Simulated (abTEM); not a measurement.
# Rocking curve of the 200 reflection of HgS

HgS (space group F4̄3m, No. 216), with a = 6.012 Å. A beam of 200 keV electrons is tilted in steps through the Bragg condition of 200 (1.0 on the axis, a tilt of 4.17 mrad), in a multislice simulation (abTEM) with the atoms at rest. It is also turned 37 mrad off the zone axis [001], so that at the Bragg condition 76 % or more of the intensity stays in the row of reflections through the direct beam and 200.

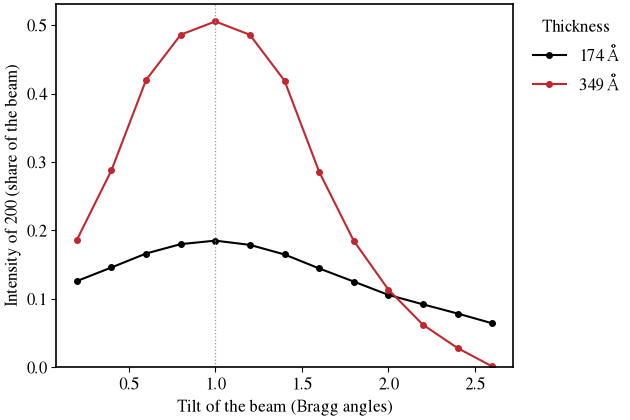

Behind 174 Å the curve is a single broad hump of 18 %. Behind 349 Å the highest value shown is 51 %, at the Bragg condition.

Cost of the run (abTEM, rocking curves, HgS): 51 s of wall time on 1 thread of Arm Neoverse V1, shared host.
